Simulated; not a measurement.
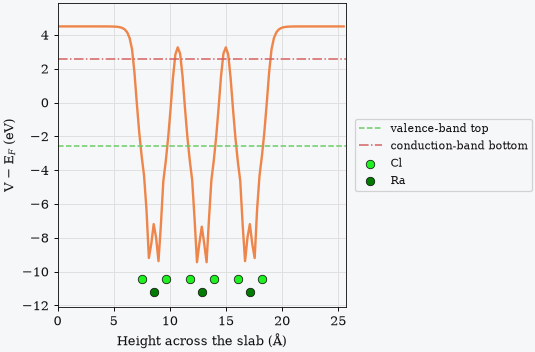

Plane-averaged electrostatic potential energy of an electron across the slab; circles at the bottom mark the heights of the atoms.

Calculation on a (111) slab cut from RaCl$_{2}$ (Fm-3m), ended by Cl planes, 9 atoms in the cell; a = 5.24 Å, b = 5.24 Å, c = 25.70 Å, α = 90.00°, β = 90.00°, γ = 120.00°.

Method: DFT PBEsol, scalar-relativistic, plane waves, PAW, no spin polarisation, 6×6×1 k mesh, Gaussian smearing of 0.05 eV.

### What are the ionisation potential and the electron affinity of the slab?

From the vacuum level at the right face the ionisation potential is 7.04 eV and the electron affinity 1.95 eV; the left face gives the same. The slab's gap, their difference before rounding, is 5.10 eV. The two vacuum levels agree, so the slab has no net dipole along its normal.

### How thick are slab and vacuum?

The outermost atoms are 10.7 Å apart, which leaves 15.0 Å of vacuum in a cell 25.7 Å high.

Spin-orbit coupling is left out, which matters for Ra.

Timing: the PBEsol single point behind this (9 atoms in its input) needed 5.2 min of wall time on 2 threads of Arm Neoverse V1, with a peak memory of 3.2 GiB. The host was shared, so the time is rough. The program was a development build.
